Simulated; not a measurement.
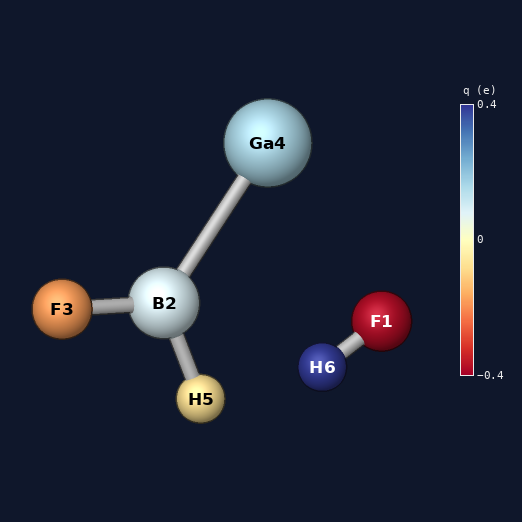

Atoms are coloured by their Mulliken charges. The geometry was computed by an optimisation with PBE0-D4/def2-TZVP. No frequency run is at hand to confirm it as a minimum. Properties computed with RKS PBE0-D4/def2-TZVP.

Question: Which atom carries the highest charge (most positive or least negative)?

Answer: H6 (0.39 e).

Question: And the lowest?

Answer: F1 (−0.38 e).

Give the Mulliken charges atom by atom.

```tsv
atom	value (e)
F1	−0.38
B2	0.08
F3	−0.18
Ga4	0.16
H5	−0.07
H6	0.39
```

Mulliken values depend strongly on the basis set and can even reverse the polarity of a bond.

The PBE0-D4/def2-TZVP run behind this (6 atoms in its input) took 33 s of wall time on 2 threads of Arm Neoverse V1. The host was shared, so the time is rough. The program was a development build.
